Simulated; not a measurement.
The calculation's input:

```
crystal:
  periodic: [false, false, false]
  atoms:
    - { symbol: Al, position_ang: [0.289115, -0.003499, -0.074434] }
    - { symbol: O, position_ang: [0.767012, -0.138048, 1.581794] }
    - { symbol: H, position_ang: [0.24372, -0.230628, 2.362926] }
    - { symbol: H, position_ang: [1.776716, 0.088735, -0.446082] }
    - { symbol: Cl, position_ang: [-1.630662, 0.00204, -0.941804] }
basis:
  gaussian: { orbitals: cc-pVDZ }
hamiltonian:
  xc: hf
relax:
  f_tol: 0.03
  max_steps: 50
output:
  orbitals: {}
```

Run with:

```sh
dft run input.yaml --threads 1 --pin off --max-ram 2048MiB --backend cpu --events-out ev --progress --plain --runs-dir out
```

The fields are those of the run's last geometry, not of the input's.

Theory: RHF/cc-pVDZ.

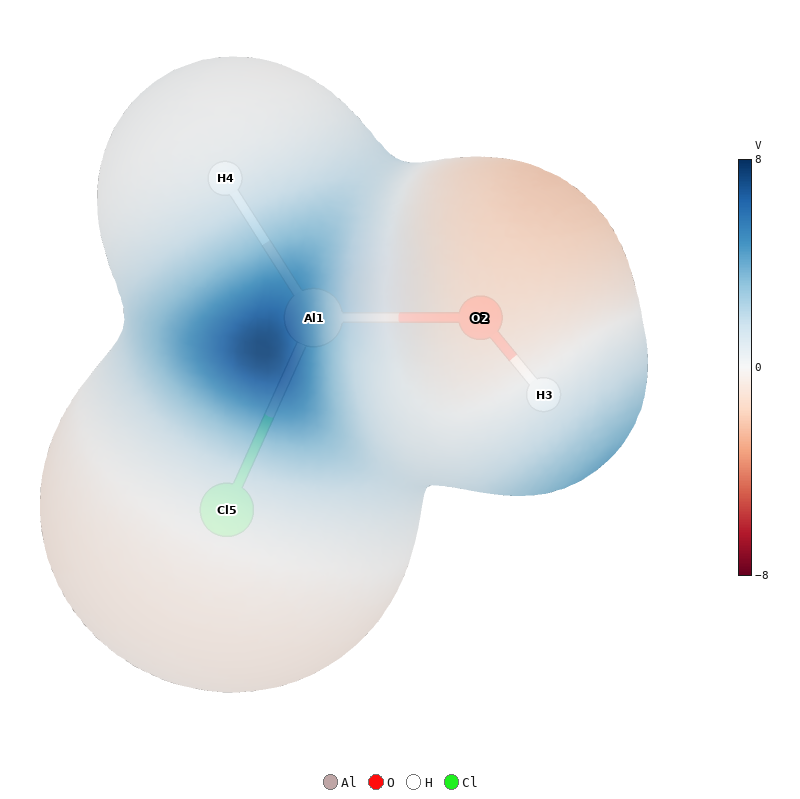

AlClH2O. The electrostatic potential painted on the density surface at 0.004 e/bohr³, seen at a tilt; red is negative and blue positive.

Question: Which sites attract a positive test charge, and which a negative one?

Answer: A positive charge is drawn to the negative regions and a negative charge to the positive ones. The most negative region (about −1.8 V) lies over O2, the most positive (about +7.0 V) over Al1. O2 is a likely acceptor of a hydrogen bond.

Timing: the run behind this (5 atoms in its input) took 6.1 s on one thread of Arm Neoverse V2, with a peak memory of 0.12 GiB. The host was shared, so the time is rough. The program was a development build.
